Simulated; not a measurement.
Run report: AlN, single-point calculation

- system: AlN (P2, 6 atoms in the cell)
- method: DFT, PBE, plane waves, PAW, no spin polarisation

The structure was made by a generator, so it may or may not be a known phase. Figures and captions count atoms from 1; the log counts them from 0 in places.

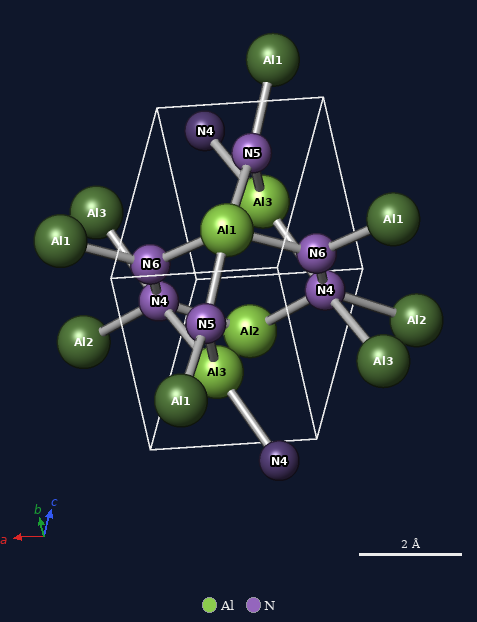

The input geometry (ball-and-stick view of the cell of the calculation, seen at an oblique angle; neighbours outside the cell are drawn fainter; atoms are numbered from 1 in the order of the input).

**Summary**

```json
{"quantity": "outcome", "value": "converged"}
{"quantity": "space group (tolerance 0.01 Å)", "value": "P2 (3)"}
{"quantity": "electrons treated", "value": "24"}
{"quantity": "free energy", "value": "−2762.2338 eV"}
{"quantity": "Fermi energy", "value": "6.316 eV"}
{"quantity": "gap on the k-point mesh", "value": "none (metallic)"}
{"quantity": "pressure", "value": "0.02 GPa"}
{"quantity": "largest force (length of the vector)", "value": "0.010 eV/Å"}
{"quantity": "hardware", "value": "1 thread of Arm Neoverse V1, 24 GiB of memory available, shared host"}
{"quantity": "wall time", "value": "69 s"}
{"quantity": "peak memory", "value": "0.75 GiB"}
```

**Notes**

Settings chosen away from the usual ones: crystal.symmetry set to {"detect": false}; basis.xc_grid set to 2; scf.lower_state_search set to off.

**The input**
```yaml
crystal:
  lattice:
    - [3.3048705121, 0.0, 0.0132548666]
    - [0.0, 6.3882518348, 0.0]
    - [-0.9283443953, 0.0, 3.8957894954]
  atoms:
    - { symbol: Al, position: [0.5, 0.7528291592, 0.5] }
    - { symbol: Al, position: [0.5, 0.163670211, 0.5] }
    - { symbol: Al, position: [0.5, 0.422381772, 0.0] }
    - { symbol: "N", position: [0.0, 0.3703650117, 0.5] }
    - { symbol: "N", position: [0.5, 0.7052019513, 0.0] }
    - { symbol: "N", position: [0.0, 0.5855518948, 0.5] }
  symmetry: { detect: false }
basis:
  ecutwfc: 420
  xc_grid: 2
kpoints:
  mp_grid: { grid: [12, 6, 10] }
hamiltonian:
  xc: pbe
scf:
  occupations: { method: gaussian, width: 0.1 }
  lower_state_search: "off"
output:
  forces: true
  eigenvalues: true
  stress: true
```

Command:
```bash
dft run input.yaml --threads 1 --pin off --max-ram 2560MiB --backend cpu --events-out ev --progress --plain --runs-dir out
```

**Log**
```
Engine: dft, aarch64-unknown-linux-gnu
Pseudopotentials: kind: paw
Pseudopotential: Al, paw, valence charge 3, recommended cutoff 420 eV (normal), Al.paw
Pseudopotential: N, paw, valence charge 5, recommended cutoff 420 eV (normal), N.paw
Functional definition: PBE
  parameter kappa = 0.804
  parameter beta = 0.06672455060314922
  exchange = pbe_x(kappa = kappa, mu = beta*pi^2/3)
  correlation = pbe_c(beta = beta)
Crystal: 6 atoms, lattice volume = 82.328 Å³
Basis set: ecut = 420 eV, 1627 PW (Γ), exchange–correlation on 48×90×54 points (8 copies of the dense FFT grid, shifted against one another)
Bands: 18, of which v1, the nominal top of the filled ones, is band 12 counted from 1 (11 counted from 0)
Symmetry: 1 space group operations
k-points: 364 of 720 (time reversal used)
Non-local potential: Al, projectors of the file, l = 0: 2, l = 1: 2, l = 2: 1
Non-local potential: N, projectors of the file, l = 0: 2, l = 1: 2, l = 2: 1
PAW form: soft (Blöchl's): semilocal exchange-correlation on the pseudo side does not see the compensation charge
PAW one-centre angular grid: Al, 110 points (default); XC on 64 Gauss nodes
PAW one-centre angular grid: N, 110 points (default); XC on 64 Gauss nodes
Initial density: superposition of atomic densities (neutral atoms: chi_scale 0, normalization atom), corrected by the library's trained network
Initial wavefunctions: pseudopotential atomic-orbital guess
Functional: x = pbe(κ = 0.804, μ = 0.2195149727645171), c = pbe(β = 0.06672455060314922)
SCF iter   1: F=—  HF=-2762.244085 eV  |F-HF|=—  |Δ(HF+E_count)|=         —  Δρ=1.12e-2  dr2=8.01e-2  ethr=1.77e-3  ⟨swp⟩=6.4  Hψ=38655  notcnv=0
preconditioner: auto → Kerker (q_TF=auto, 2.222 Å⁻¹)  [metal: Δε(μ)=0.025 eV  Ē_g=9.205 eV  σ=0.100 eV  W_gap=0.14  n_scr=16 (ndim 8)  ℏωp=19.2 eV  f_vac=0.001  D(μ)=0.27/eV (n_scr^D=0)]
SCF iter   2: F=—  HF=-2762.236330 eV  |F-HF|=—  |Δ(HF+E_count)|=   7.75e-3  Δρ=5.39e-3  dr2=2.20e-2  ethr=3.34e-4  ⟨swp⟩=1.0  Hψ=9464  notcnv=0
SCF iter   3: F=—  HF=-2762.233813 eV  |F-HF|=—  |Δ(HF+E_count)|=   2.52e-3  Δρ=8.97e-4  dr2=1.25e-3  ethr=9.17e-5  ⟨swp⟩=2.0  Hψ=9439  notcnv=0
SCF iter   4: F=—  HF=-2762.233779 eV  |F-HF|=—  |Δ(HF+E_count)|=   3.41e-5  Δρ=2.35e-4  dr2=8.61e-5  ethr=5.21e-6  ⟨swp⟩=2.6  Hψ=9390  notcnv=0
SCF iter   5: F=—  HF=-2762.233825 eV  |F-HF|=—  |Δ(HF+E_count)|=   4.66e-5  Δρ=6.87e-5  dr2=6.38e-6  ethr=3.59e-7  ⟨swp⟩=2.2  Hψ=8634  notcnv=0  defer=2
SCF iter   6: F=—  HF=-2762.233829 eV  |F-HF|=—  |Δ(HF+E_count)|=   3.47e-6  Δρ=2.18e-5  dr2=6.87e-7  ethr=2.66e-8  ⟨swp⟩=2.3  Hψ=9470  notcnv=0  defer=2
SCF iter   7: F=—  HF=-2762.233829 eV  |F-HF|=—  |Δ(HF+E_count)|=   2.83e-7  Δρ=7.08e-6  dr2=1.07e-7  ethr=4.17e-10  ⟨swp⟩=9.9  Hψ=32791  notcnv=0
SCF iter   8: F=-2762.233829 eV  HF=-2762.233829 eV  |F-HF|=2.44e-9  |Δ(HF+E_count)|=   2.49e-8  Δρ=2.30e-6  dr2=1.43e-8  ethr=4.17e-10  ⟨swp⟩=4.3  Hψ=21672  notcnv=0
SCF 1 converged in 8 iterations: F = -2762.233829 eV  dr2 = 1.43e-8
  greatest PAW one-centre occupation: 0.810 electrons in one spin orbital (limit 2), on the N atom at site 5 (counted from 0), in its partial waves of l = 0
```

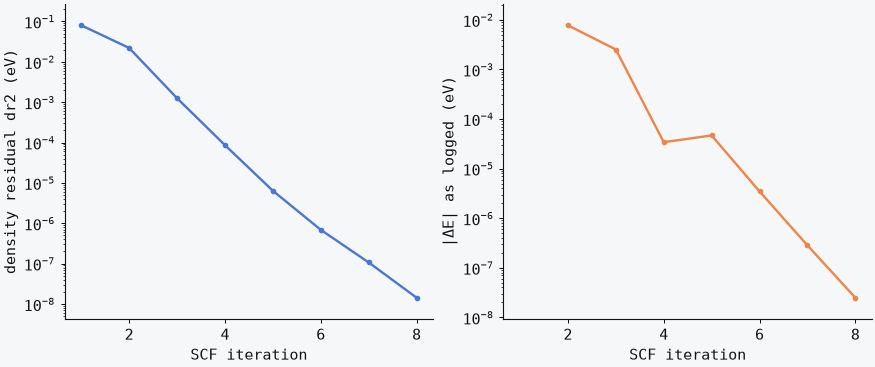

Convergence of the self-consistent field: density residual dr2 and size of the energy change against the SCF iteration. The residual falls at every step.

```
SCF converged after 8 iterations
Free energy (F): -2762.233829 eV
Harris-Foulkes:  -2762.233829 eV  (|F-HF|=2.44e-9)
Internal energy: -2762.232358 eV  (E = F + TS)
E sigma→0 (E₀):  -2762.233093 eV
Entropy (-TS):   -0.001471 eV (-0.245 meV/atom)
Fermi energy:    6.316169 eV
--- Per-component energies (eV) ---
  E_band       = -20.063479
  E_kinetic    = 456.927299
  E_local      = -1135.693884  (includes V_loc(G=0)·N_el)
  E_nonlocal   = 169.362612
  E_hartree    = 434.554298
  E_xc         = -297.182492
  E_vxc        = -312.860373  (∫ρ·V_xc dr)
  E_paw        = -1782.648307  (= ΣΔE_a)
  E_vpaw       = -66.905121  (= ΣTr[D̂ρ^β])
  E_aug_tail   = 0.000266  (compensation charges beyond the density's cutoff)
  E_ewald      = -607.552151
  E_smearing   = -0.001471  (= −TS)
  E_closure    = -0.000000  (closes the sum)
  Σ components = -2762.233829   (vs F -2762.233829, Δ=0.00e0)
--- Forces (eV/Å), atoms counted from 1 ---
  atom   1  Al     0.00000001     0.00437807    -0.00000002
  atom   2  Al    -0.00000001    -0.00195664     0.00000002
  atom   3  Al    -0.00000001    -0.00101820    -0.00000003
  atom   4  N      0.00000004    -0.00962272     0.00000008
  atom   5  N      0.00000002    -0.00090505     0.00000002
  atom   6  N     -0.00000002     0.00908363    -0.00000006
  max |Σ_I F_I| component: 4.09e-5 eV/Å
--- Stress (GPa, compression-positive) ---
        0.047247       0.000000       0.008414
        0.000000       0.007661      -0.000000
        0.008433      -0.000000       0.014126
  P = ⅓ Tr σ = 0.0230 GPa (0.230 kbar)
--- Band table (eV; the first three rows and the last of 364) ---
  k-point 0: bands = ["-14.3360", "-8.2243", "-5.9055", "-1.7178", "-1.2479", "0.3078", "1.4142", "2.4278", "2.7256", "4.4556", "5.4974", "5.9098", "7.2569", "7.9779", "9.3411", "9.8630", "11.8601", "12.0709"]
  k-point 1: bands = ["-14.3225", "-8.1961", "-5.9608", "-1.8688", "-1.1914", "0.2509", "1.5353", "2.2847", "3.0595", "4.4249", "5.2448", "5.9173", "7.2128", "8.2279", "9.0276", "10.0150", "11.7192", "12.1517"]
  k-point 2: bands = ["-14.2865", "-8.1185", "-6.1100", "-2.0822", "-1.2671", "0.1583", "1.8984", "2.2546", "3.5559", "4.2696", "4.8575", "5.8159", "7.1527", "8.4618", "8.6728", "10.1632", "11.7535", "12.2851"]
  k-point 363: bands = ["-13.9092", "-7.4661", "-5.6360", "-3.1139", "-1.1030", "-0.8044", "0.1948", "2.2749", "3.1491", "4.7228", "4.9356", "5.3224", "7.1273", "7.2962", "9.5149", "10.0965", "10.5535", "11.9171"]
```
